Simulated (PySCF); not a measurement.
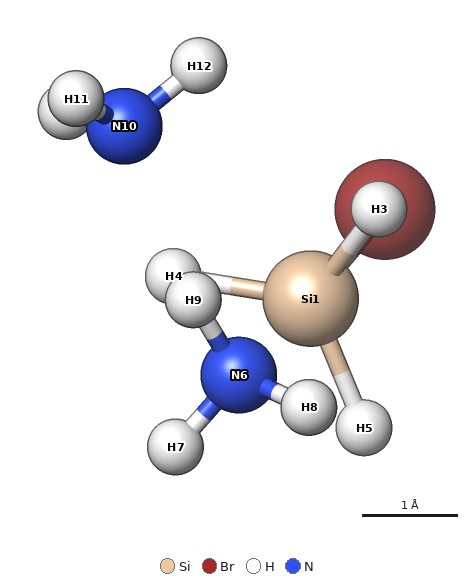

The structure (ball-and-stick view, seen at a tilt; atoms are numbered from 1 in the order of the input). Bond lengths as drawn: Br–Si 2.36 Å, H–N 1.02 to 1.03 Å and H–Si 1.49 Å.

**Interaction-energy calculation, with input and output: SiN₂H₉Br**

- system: SiN₂H₉Br, SMILES [SiH3]Br.N.N
- method: PBE0-D3(BJ)/def2-SVPD interaction energy, counterpoise and uncorrected, gas phase (PySCF 2.14.0)

The geometry comes from this level: PBE0-D3(BJ)/def2-SVPD.

The input:
```
{"job": {"kind": "inter", "xc": "PBE0", "basis": "def2-SVPD", "disp": "d3bj"}, "charge": 0, "multiplicity": 1, "parts": [{"atoms": "0-4", "charge": 0, "multiplicity": 1}, {"atoms": "5-8", "charge": 0, "multiplicity": 1}, {"atoms": "9-12", "charge": 0, "multiplicity": 1}]}
Si    -0.872337     0.129991    -0.158355
Br     1.353944     0.532081    -0.829324
H     -1.332881     1.539018    -0.291680
H     -1.192965    -0.830700    -1.249363
H     -0.554547    -0.396840     1.194332
N     -2.958492    -0.218836     0.397068
H     -3.165237    -1.199957     0.567260
H     -3.245622     0.304887     1.220185
H     -3.511455     0.102478    -0.415364
N     -3.894280     0.816530    -2.223122
H     -4.834605     0.940725    -2.587132
H     -3.427688     1.718783    -2.280218
H     -3.402469     0.198783    -2.864476
```

The first line tells a small driver script what to run in PySCF; the rest is the geometry in Å.

Command:
```bash
OMP_NUM_THREADS=1 python <driver script> task.json out
```

Output:
```
part 1, own basis, geometry of the cluster
coarse grid: 21160 points
cycle   1  E = -2864.6270725537  dE = -1.208e+00  |g| = 2.192e-01  |ddm| = 2.106e+00
cycle   2  E = -2864.6235772055  dE =  3.495e-03  |g| = 2.429e-01  |ddm| = 7.782e-01
cycle   3  E = -2864.6456959949  dE = -2.212e-02  |g| = 4.532e-02  |ddm| = 4.127e-01
cycle   4  E = -2864.6459062929  dE = -2.103e-04  |g| = 3.150e-03  |ddm| = 3.718e-02
cycle   5  E = -2864.6459092537  dE = -2.961e-06  |g| = 2.826e-04  |ddm| = 1.033e-02
final grid: 41120 points
cycle   6  E = -2864.6458950254  dE = -2.763e-08  |g| = 2.504e-04  |ddm| = 1.705e-03
cycle   7  E = -2864.6458950292  dE = -3.787e-09  |g| = 2.301e-04  |ddm| = 6.076e-04
cycle   8  E = -2864.6458950378  dE = -8.572e-09  |g| = 8.515e-06  |ddm| = 2.567e-04
cycle   9  E = -2864.6458950378  dE = -4.684e-11  |g| = 1.916e-06  |ddm| = 1.948e-05
converged SCF energy = -2864.6458950378

part 2, own basis, geometry of the cluster
coarse grid: 2928 points
cycle   1  E = -56.4245979996  dE = -1.154e-01  |g| = 3.401e-01  |ddm| = 1.778e+00
[... 52 cycles left out ...]
cycle   1  E = -56.4550458415  dE = -2.002e-03  |g| = 4.794e-03  |ddm| = 2.766e+00
cycle   2  E = -56.4550574604  dE = -1.162e-05  |g| = 2.784e-03  |ddm| = 3.209e-01
cycle   3  E = -56.4550585851  dE = -1.125e-06  |g| = 1.800e-03  |ddm| = 2.386e-02
cycle   4  E = -56.4550592928  dE = -7.077e-07  |g| = 1.728e-05  |ddm| = 9.947e-03
cycle   5  E = -56.4550592931  dE = -2.826e-10  |g| = 5.543e-06  |ddm| = 3.417e-04
converged SCF energy = -56.4550592931

part 3 in the basis of the cluster
final grid: 95336 points
cycle   1  E = -56.4547442823  dE = -1.276e-03  |g| = 3.857e-03  |ddm| = 1.521e+00
cycle   2  E = -56.4547523895  dE = -8.107e-06  |g| = 2.346e-03  |ddm| = 1.281e-01
cycle   3  E = -56.4547532599  dE = -8.704e-07  |g| = 1.407e-03  |ddm| = 9.302e-03
cycle   4  E = -56.4547536955  dE = -4.356e-07  |g| = 1.625e-05  |ddm| = 5.040e-03
cycle   5  E = -56.4547536956  dE = -1.815e-10  |g| = 6.100e-06  |ddm| = 1.760e-04
converged SCF energy = -56.4547536956

Interaction energy (kcal/mol)
  counterpoise      -24.665
  uncorrected       -27.846
  dispersion part    -2.691
  deformation         9.326
  binding           -15.338

Decomposition of the uncorrected value (kcal/mol)
  electrostatic     -65.149
  Pauli              83.902
  orbital           -43.909
  dispersion         -2.691

Charge of each part in the cluster: -0.163 0.123 0.040
```

Results in brief:

```json
{"quantity": "outcome", "value": "converged"}
{"quantity": "total energy", "value": "−2977.600842 hartree"}
{"quantity": "interaction energy, counterpoise-corrected", "value": "−24.66 kcal/mol"}
{"quantity": "HOMO", "value": "−6.83 eV"}
{"quantity": "LUMO", "value": "−0.19 eV"}
{"quantity": "dipole moment", "value": "8.26 D"}
{"quantity": "hardware", "value": "1 CPU thread, shared host"}
{"quantity": "wall time", "value": "27 s"}
{"quantity": "peak memory", "value": "0.58 GiB"}
```

Hardware used: one thread of Arm Neoverse V1. The machine was shared with other jobs.
